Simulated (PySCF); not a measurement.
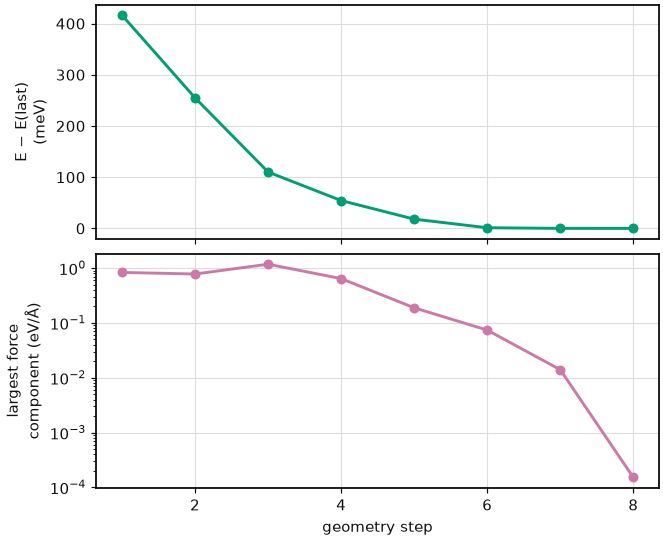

History of a geometry optimisation. The start has point group C2v, which is kept. A held symmetry can leave a saddle point.

System: PtN2- molecule (charge −1), multiplicity 6.
Method: PySCF 2.14.0, UKS-based PBE0, Pt def2-SVPD with ECP60, N def2-SVPD; non-relativistic Hamiltonian with scalar-relativistic core potentials; density fitting.

> How did it end, and what did it gain?

The optimisation met its thresholds at geometry 8, counting the start as the first. The energy fell by about 420 meV from the first step to the last. The largest force component goes from about 0.83 eV/Å at the start to 1.5 × 10⁻⁴ eV/Å at the end.

> By which step was nine tenths of the energy gained?

By step 5 of 8.

Cost: the PySCF run behind this (3 atoms in its input) took 7 s of wall time on 4 threads (processor not recorded).
